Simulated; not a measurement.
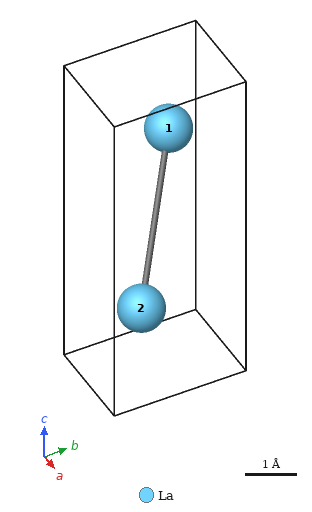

This is the input geometry for a relaxation of crystalline La (built on the hcp type). A ball-and-stick model of the cell of the calculation, seen slightly off an axis.

All numbers below come from DFT r2SCAN, scalar-relativistic, plane waves, PAW.

Input file:
```yaml
crystal:
  lattice:
    - [3.7509925602, 0.0, 0.0]
    - [-1.8754962801, 3.2484548466, 0.0]
    - [0.0, 0.0, 6.1266211817]
  atoms:
    - { symbol: La, position: [0.3333333333, 0.6666666667, 0.75] }
    - { symbol: La, position: [0.6666666667, 0.3333333333, 0.25] }
basis:
  ecutwfc: 500
  ecutrho_ratio: 4
kpoints:
  mp_grid: { grid: [14, 14, 8] }
hamiltonian:
  xc: r2scan
scf:
  occupations: { method: gaussian, width: 0.05 }
output:
  forces: true
  stress: true
  eigenvalues: true
relax:
  f_tol: 0.02
  max_steps: 40
  cell: { stress_tol: 0.2, fix: [volume] }
```

Predict the outcome.

Answer. After 2 accepted moves (3 points after the start) the energy has fallen by 1.7 meV per atom. All forces vanish by symmetry, so only the cell relaxes. Pressure: 0.33 GPa at the start and 0.42 GPa at the end. At 1 point the geometry stayed and the basis and grid were re-selected for the new cell (energy shift of less than 0.05 meV per atom at most each time). The atoms keep their places relative to the cell (all moves are under 0.005 Å). The drawn cell changes at constant volume: a = b 3.751 → 3.792 Å (+1.1 %), c 6.127 → 5.994 Å (−2.2 %). Some distances before and after: La1–La1 3.751 → 3.792 Å, La1–La2 3.752 → 3.712 Å. The space group stays P6_3/mmc (No. 194).

The structure at the end:

```
La
1.0
     3.79222    0.00000    0.00000
    -1.89611    3.28416    0.00000
     0.00000    0.00000    5.99414
La
2
Cartesian
  0.0000 2.1894 4.4956
  1.8961 1.0947 1.4985
```

After the run, drawn alike:

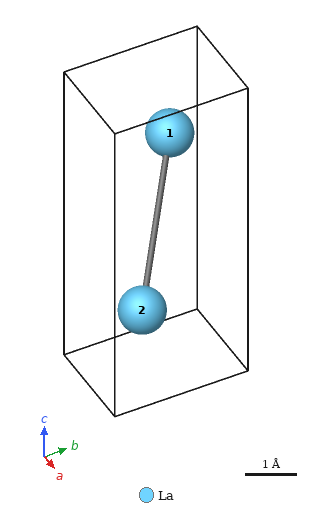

Timing: the r2SCAN fixed-volume relaxation behind this (2 atoms in its input) took 22 s on 2 threads (processor not recorded). The program was a development build.
